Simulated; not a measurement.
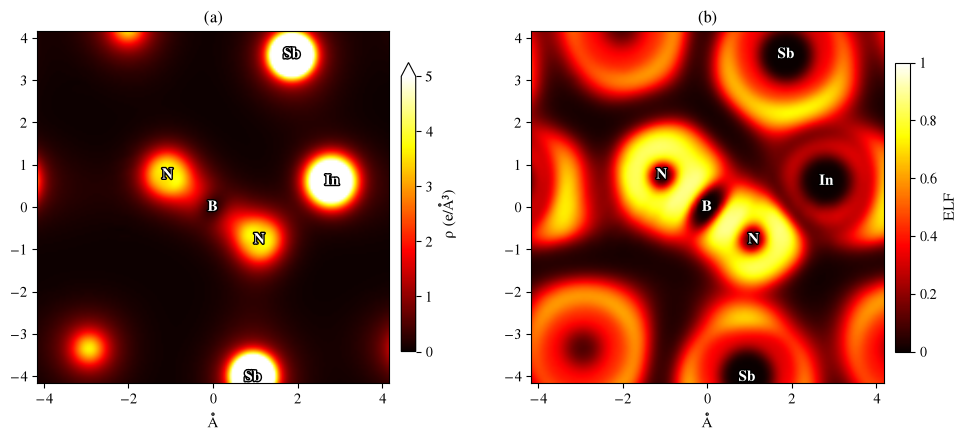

*InGa3B4Sb4N4. (a) valence electron density; (b) electron localisation function on the (110) plane of the conventional cell.*

Space group P1; a generated structure, not necessarily the stable one.

Computed with DFT r2SCAN, scalar-relativistic, plane waves, PAW.

```cif
data_structure
_symmetry_space_group_name_H-M 'P 1'
_symmetry_Int_Tables_number 1
_cell_length_a 6.7126
_cell_length_b 6.8626
_cell_length_c 7.6412
_cell_angle_alpha 75.845
_cell_angle_beta 67.209
_cell_angle_gamma 69.017
_cell_volume 300.70
loop_
_atom_site_label
_atom_site_type_symbol
_atom_site_fract_x
_atom_site_fract_y
_atom_site_fract_z
_atom_site_occupancy
B1 B 0.87176 0.95214 0.62234 1
B2 B 0.08827 0.66040 0.41955 1
B3 B 0.44863 0.98723 0.50505 1
B4 B 0.59996 0.64779 0.40216 1
N1 N 0.95061 0.74381 0.58155 1
N2 N 0.50929 0.75664 0.55219 1
N3 N 0.20062 0.57781 0.25732 1
N4 N 0.70779 0.55416 0.24498 1
Ga1 Ga 0.99551 0.91745 0.94457 1
Ga2 Ga 0.03092 0.55023 0.09792 1
Ga3 Ga 0.52846 0.49121 0.13245 1
In1 In 0.68619 0.57179 0.75720 1
Sb1 Sb 0.06383 0.16642 0.59519 1
Sb2 Sb 0.52876 0.18832 0.66025 1
Sb3 Sb 0.22083 0.13829 0.03748 1
Sb4 Sb 0.57685 0.09218 0.18293 1
```

**What does the map show?**

- The section cuts through B, N, In and Sb sites.
- Atoms just off the plane (Sb, 0.6 Å away) can leave unmarked features too.
- B–N (1.34 Å): ρ is about 2.2 e/Å³ halfway; the ELF peaks at about 0.90 between the atoms.
- In–N (2.21 Å): the density is about 0.51 e/Å³ at the midpoint; the ELF peaks at about 0.85 in the valence shell of N, 0.7 Å from its nucleus, and is about 0.20 at the midpoint; no shared electron pair shows on this line.
- In–B (2.88 Å): ρ at the midpoint is about 0.31 e/Å³; the ELF is about 0.40 at the midpoint and 0.15 at its lowest between the atoms (no shared electron pair shows on this line).
- Between the atoms the lowest density in this plane is 0.02 e/Å³.

Time and hardware: the r2SCAN single point behind this (16 atoms in its input) took 78 s of wall time on 4 threads of Intel Xeon 6975P-C (Granite Rapids), with a peak memory of 2.7 GiB. Launch command: `dft run input.yaml --threads 4 --pin off --max-ram 9216MiB --backend cpu --events-out ev --progress --plain --runs-dir out`. The host was shared with other jobs. The program was a development build.
